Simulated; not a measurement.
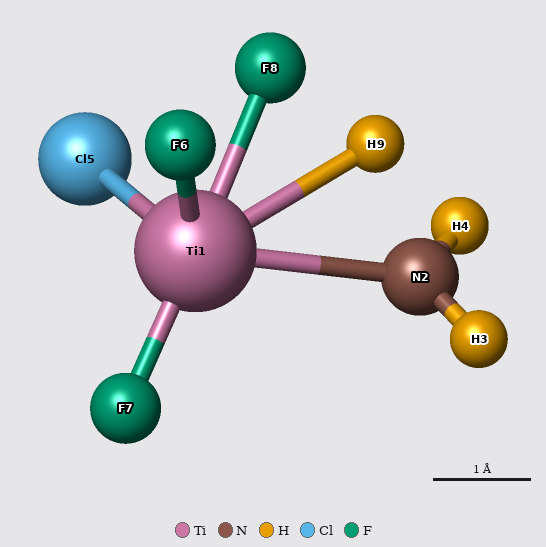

**Figure 1.** The starting structure (ball-and-stick view, seen at a tilt; atoms are numbered from 1 in the order of the input). Sticks mark near contacts. Bond lengths as drawn: Cl–Ti 2.37 Å, F–Ti 1.83 to 2.13 Å, H–N 1.06 Å, H–Ti 2.28 Å and N–Ti 2.41 Å.

**Geometry relaxation of TiNH3ClF3 (part 1 of 2)**

- system: TiNH3ClF3
- method: RKS LDA/def2-SVP

The input holds or restrains some coordinates. It belongs to a series of runs on one base structure; here: pulled along the bonds that form and break, towards end B. Figures and captions count atoms from 1; the log counts them from 0 in places.

Log:
```
The last accepted step is kept in [file] (removed where the run ends without a failure and the disk answers)
Engine: dft, aarch64-unknown-linux-gnu
Functional definition: SPW92
  exchange = slater_x
  correlation = pw_c
1365 factors; their error is unknown
mean field evaluation 1: about -45143.5662 eV, gradient 8.3e1 eV
mean field evaluation 2: about -44540.1273 eV, gradient 4.7e2 eV
mean field evaluation 4: about -45083.8892 eV, gradient 2.0e2 eV
mean field evaluation 8: about -45157.2894 eV, gradient 3.0e-2 eV
mean field -45157.22682198 eV, -1659.4974770400 hartree, gradient 1.0e-5 eV, S^2 0.000000; 0 other end points of the search recorded, 0 dependent functions left out
the calculation of the forces begins
reference -45157.22691746 eV, -1659.4974805489 hartree; 38, 38 occupied and 82, 82 virtual orbitals, 1365 factors
relax step   1: F+E_penalty+E_count = -45157.22682198 eV  Δ(F+E_penalty+E_count) = +0.000e0 eV  max|allowed force component| = 3.241e0 eV/Å  E_restraint = 23.48985409 eV  max|allowed force component, restraints' pulls added| = 2.267e1 eV/Å  Δτ_max = 0.0000 Å  (59 SCF iters, accepted)
  distance Ti 0 - F 7 = 2.1300 Å
  distance H 8 - N 1 = 1.4624 Å
  distance Ti 0 - N 1 = 2.4100 Å
  distance H 8 - F 7 = 1.3509 Å
these checks for a lower state are left out or cut short: starts, cluster_reference, orbital_swaps, neighbouring_geometries, increment
1365 factors; their error is unknown
mean field evaluation 16: about -45157.1771 eV, gradient 1.9e-1 eV
mean field -45157.11426443 eV, -1659.4933406265 hartree, gradient 1.5e-5 eV, S^2 0.000000; 0 other end points of the search recorded, 0 dependent functions left out
[... from here on the field's lines of each further geometry are left out, up to the last ...]
relax step   2: F+E_penalty+E_count = -45157.11426443 eV  Δ(F+E_penalty+E_count) = +1.126e-1 eV  max|allowed force component| = 4.387e0 eV/Å  E_restraint = 10.05970571 eV  max|allowed force component, restraints' pulls added| = 1.531e1 eV/Å  Δτ_max = 0.1948 Å  (46 SCF iters, accepted)
relax step   3: F+E_penalty+E_count = -45157.50623259 eV  Δ(F+E_penalty+E_count) = -3.920e-1 eV  max|allowed force component| = 3.749e0 eV/Å  E_restraint = 2.76541670 eV  max|allowed force component, restraints' pulls added| = 6.902e0 eV/Å  Δτ_max = 0.1948 Å  (40 SCF iters, accepted)
relax step   4: F+E_penalty+E_count = -45158.56028188 eV  Δ(F+E_penalty+E_count) = -1.054e0 eV  max|allowed force component| = 4.508e0 eV/Å  E_restraint = 0.22599413 eV  max|allowed force component, restraints' pulls added| = 4.100e0 eV/Å  Δτ_max = 0.1964 Å  (40 SCF iters, accepted)
relax step   5: F+E_penalty+E_count = -45159.61291503 eV  Δ(F+E_penalty+E_count) = -1.053e0 eV  max|allowed force component| = 3.157e0 eV/Å  E_restraint = 0.02119742 eV  max|allowed force component, restraints' pulls added| = 2.810e0 eV/Å  Δτ_max = 0.1950 Å  (39 SCF iters, accepted)
relax step   6: F+E_penalty+E_count = -45160.32331953 eV  Δ(F+E_penalty+E_count) = -7.104e-1 eV  max|allowed force component| = 2.052e0 eV/Å  E_restraint = 0.01950529 eV  max|allowed force component, restraints' pulls added| = 1.533e0 eV/Å  Δτ_max = 0.1947 Å  (39 SCF iters, accepted)
relax step   7: F+E_penalty+E_count = -45160.68161302 eV  Δ(F+E_penalty+E_count) = -3.583e-1 eV  max|allowed force component| = 1.744e0 eV/Å  E_restraint = 0.02738415 eV  max|allowed force component, restraints' pulls added| = 1.256e0 eV/Å  Δτ_max = 0.2000 Å  (39 SCF iters, accepted)
relax step   8: F+E_penalty+E_count = -45160.94295653 eV  Δ(F+E_penalty+E_count) = -2.613e-1 eV  max|allowed force component| = 1.345e0 eV/Å  E_restraint = 0.03307420 eV  max|allowed force component, restraints' pulls added| = 4.625e-1 eV/Å  Δτ_max = 0.1950 Å  (39 SCF iters, accepted)
relax step   9: F+E_penalty+E_count = -45161.05691361 eV  Δ(F+E_penalty+E_count) = -1.140e-1 eV  max|allowed force component| = 1.188e0 eV/Å  E_restraint = 0.03456686 eV  max|allowed force component, restraints' pulls added| = 2.360e-1 eV/Å  Δτ_max = 0.2000 Å  (37 SCF iters, accepted)
relax step  10: F+E_penalty+E_count = -45161.10183454 eV  Δ(F+E_penalty+E_count) = -4.492e-2 eV  max|allowed force component| = 1.111e0 eV/Å  E_restraint = 0.03301564 eV  max|allowed force component, restraints' pulls added| = 1.534e-1 eV/Å  Δτ_max = 0.2000 Å  (36 SCF iters, accepted)
relax step  11: F+E_penalty+E_count = -45161.12691032 eV  Δ(F+E_penalty+E_count) = -2.508e-2 eV  max|allowed force component| = 1.170e0 eV/Å  E_restraint = 0.03662626 eV  max|allowed force component, restraints' pulls added| = 7.949e-1 eV/Å  Δτ_max = 0.1950 Å  (38 SCF iters, accepted)
relax step  12: F+E_penalty+E_count = -45161.16089992 eV  Δ(F+E_penalty+E_count) = -3.399e-2 eV  max|allowed force component| = 1.070e0 eV/Å  E_restraint = 0.03133139 eV  max|allowed force component, restraints' pulls added| = 4.117e-1 eV/Å  Δτ_max = 0.1882 Å  (37 SCF iters, accepted)
relax step  13: F+E_penalty+E_count = -45161.19943112 eV  Δ(F+E_penalty+E_count) = -3.853e-2 eV  max|allowed force component| = 1.449e0 eV/Å  E_restraint = 0.03618323 eV  max|allowed force component, restraints' pulls added| = 1.585e-1 eV/Å  Δτ_max = 0.1777 Å  (37 SCF iters, accepted)
relax step  14: F+E_penalty+E_count = -45161.20616188 eV  Δ(F+E_penalty+E_count) = -6.731e-3 eV  max|allowed force component| = 1.381e0 eV/Å  E_restraint = 0.03257386 eV  max|allowed force component, restraints' pulls added| = 2.500e-1 eV/Å  Δτ_max = 0.1949 Å  (38 SCF iters, accepted)
relax step  15: F+E_penalty+E_count = -45161.21625698 eV  Δ(F+E_penalty+E_count) = -1.010e-2 eV  max|allowed force component| = 1.485e0 eV/Å  E_restraint = 0.03744001 eV  max|allowed force component, restraints' pulls added| = 2.318e-1 eV/Å  Δτ_max = 0.0948 Å  (30 SCF iters, accepted)
the calculation of the forces begins
reference -45161.21943089 eV, -1659.6442027111 hartree; 38, 38 occupied and 82, 82 virtual orbitals, 1365 factors
relax step  16: F+E_penalty+E_count = -45161.21934136 eV  Δ(F+E_penalty+E_count) = -3.084e-3 eV  max|allowed force component| = 1.495e0 eV/Å  E_restraint = 0.03836847 eV  max|allowed force component, restraints' pulls added| = 1.322e-1 eV/Å  Δτ_max = 0.0372 Å  (32 SCF iters, accepted)
```

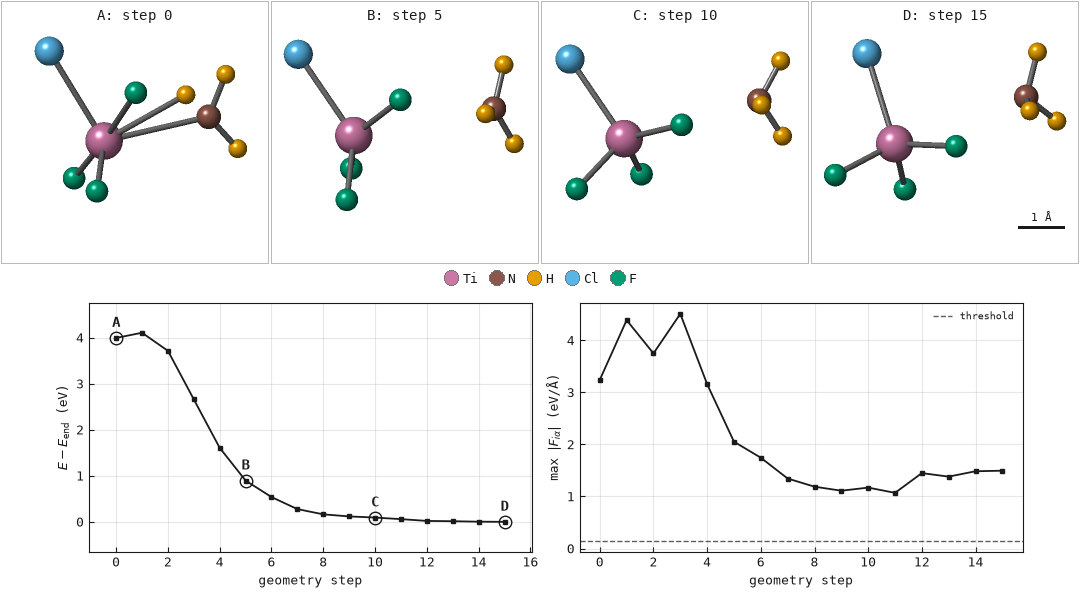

**Figure 2.** Frames of the restrained relaxation (ball-and-stick view, seen at a tilt) above the curves, on which the letters mark them (the first geometry is step 0 here and step 1 in the log).

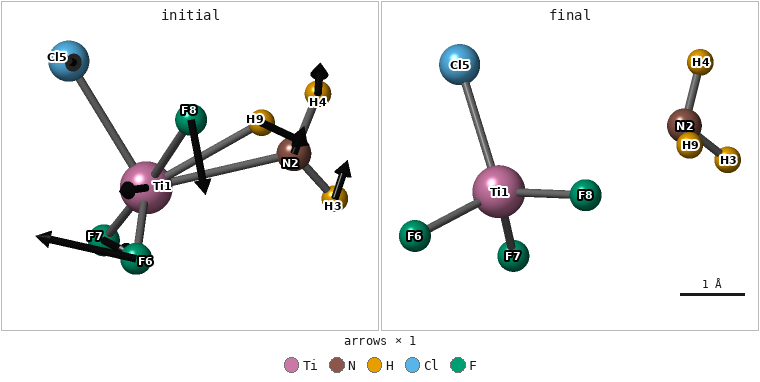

**Figure 3.** Before (left) and after (right) the restrained relaxation, at one scale (ball-and-stick view, seen at a tilt). The black arrows give the displacements, at true length. The largest move after the best rigid fit is that of F6, 1.63 Å. By element the largest moves are F 1.63 Å, H 0.89 Å, Ti 0.71 Å, N 0.47 Å, Cl 0.42 Å. Distances before and after: Ti1–N2 2.410 → 3.239 Å, Ti1–H9 2.283 → 3.089 Å, N2–H9 1.462 → 1.044 Å, Ti1–F8 2.130 → 1.787 Å. New bonds form: N2–H9 (1.46 → 1.04 Å). Bonds break: Ti1–N2 (2.41 → 3.24 Å). Among the angles that change: F7–Ti1–F8 176.5° → 113.2°, Cl5–Ti1–F8 67.1° → 114.1°, F6–Ti1–F8 72.9° → 104.9°. After 15 geometry steps the energy has fallen by 3.993 eV. Largest force component: 3.2 eV/Å at the start, 1.5 eV/Å at the end. (Atoms are counted from 1 in the order of the input.)

```
  distance Ti 0 - F 7 = 1.7874 Å
  distance H 8 - N 1 = 1.0437 Å
  distance Ti 0 - N 1 = 3.2386 Å
  distance H 8 - F 7 = 2.1247 Å
1365 factors; their error is unknown
mean field -45161.21934136 eV, -1659.6441994211 hartree, gradient 1.7e-5 eV, S^2 0.000000; 1 other end points of the search recorded, 0 dependent functions left out
the calculation of the forces begins
reference -45161.21943089 eV, -1659.6442027111 hartree; 38, 38 occupied and 82, 82 virtual orbitals, 1365 factors
Total energy: -45161.21943089 eV, -1659.6442027111 hartree
Atom 0 at     0.095481     0.496368    -0.508526 Å, force    -0.061041     0.882683     1.495155 eV/Å
Atom 1 at     0.388487    -0.049658     2.670225 Å, force    -0.119507     0.543443    -0.560223 eV/Å
Atom 2 at    -0.356675    -0.386167     3.296926 Å, force     0.100217     0.031783    -0.073675 eV/Å
Atom 3 at     1.296819    -0.206762     3.129466 Å, force    -0.105923     0.023145    -0.049088 eV/Å
Atom 4 at     2.036466    -0.444742    -0.603498 Å, force    -0.000227     0.007517     0.004325 eV/Å
Atom 5 at    -0.180126     1.182296    -2.055204 Å, force     0.008294     0.003931    -0.007471 eV/Å
Atom 6 at    -1.176958    -0.634673    -0.298608 Å, force     0.021069     0.007944    -0.020075 eV/Å
Atom 7 at     0.007870     1.873387     0.627709 Å, force     0.073296    -0.977047    -0.911341 eV/Å
Atom 8 at     0.261737     0.977850     2.537712 Å, force     0.083823    -0.523399     0.122394 eV/Å
Dipole moment:     0.043064     0.014643     0.518089 e Å
```

Trajectory as extended XYZ (Å, eV, eV/Å), 16 frames, from step=1 to step=16:
```
9
Properties=species:S:1:pos:R:3:forces:R:3 step=1 energy=-45157.22682
Ti    0.0000    0.0000    0.0000    0.9550   2.0715  -0.0042
N     0.0000    0.0000    2.4100    1.6781   1.2688  -2.9303
H    -0.8770   -0.2713    2.9400    1.1970   0.9870  -0.3555
H     0.8770    0.2713    2.9400   -0.9198  -1.6627   0.5189
Cl    2.2349    0.0000   -0.7892   -1.9974  -1.1430  -0.0417
F    -0.8619    1.4933   -0.6094    0.6386  -3.0557   0.5541
F    -0.8619   -1.4933   -0.6094    1.2614   2.2854   1.0325
F     1.1171    1.6846    0.6716   -1.1364  -1.4182   3.2405
H     0.7449    1.1233    1.8426   -1.6764   0.6669  -2.0143
9
Properties=species:S:1:pos:R:3:forces:R:3 step=2 energy=-45157.11426
Ti    0.0618    0.0610   -0.1743    1.2566   1.8536   1.1956
N     0.0299    0.0554    2.5233    1.4608   1.8191  -4.3871
H    -0.8680   -0.2586    2.9529    0.8591   1.1782   0.0154
H     0.8968    0.2578    2.9804    1.0213  -1.9489   2.3984
Cl    2.2234   -0.0167   -0.7990   -1.0908  -1.3387  -0.7514
F    -0.8738    1.4845   -0.6186   -0.0459  -1.9675  -0.3711
F    -0.8466   -1.4649   -0.5997    1.1932   2.0389   0.6797
F     1.1011    1.6655    0.5628   -1.2961  -1.2181   2.0831
H     0.6485    1.0239    1.9684   -3.3582  -0.4165  -0.8625
9
Properties=species:S:1:pos:R:3:forces:R:3 step=3 energy=-45157.50623
Ti    0.1197    0.1272   -0.3051    1.0045   0.7300   1.8924
N     0.0532    0.1042    2.6141    1.0091   1.2541  -3.7486
H    -0.8588   -0.2383    2.9571    0.6795   1.0161   0.1413
H     0.9345    0.2181    3.0397    1.5890  -2.2779   2.9538
Cl    2.2177   -0.0419   -0.8227    0.1892  -1.5592  -1.3381
F    -0.8872    1.4688   -0.6370   -1.0143  -0.6144  -1.0258
F    -0.8234   -1.4283   -0.5903    1.2354   2.0348   0.5377
F     1.0881    1.6513    0.4384   -1.3707  -0.9109   1.5616
H     0.5294    0.9468    2.1019   -3.3217   0.3274  -0.9744
```

Cost: the LDA/def2-SVP relaxation behind this (9 atoms in its input) needed 19 s on 4 threads of Arm Neoverse V2, with a peak memory of 0.19 GiB. Command: `dft run input.yaml --threads 4 --pin off --max-ram 5120MiB --backend cpu --events-out ev --progress --plain --runs-dir out`. The host was shared, and the program was a development build.
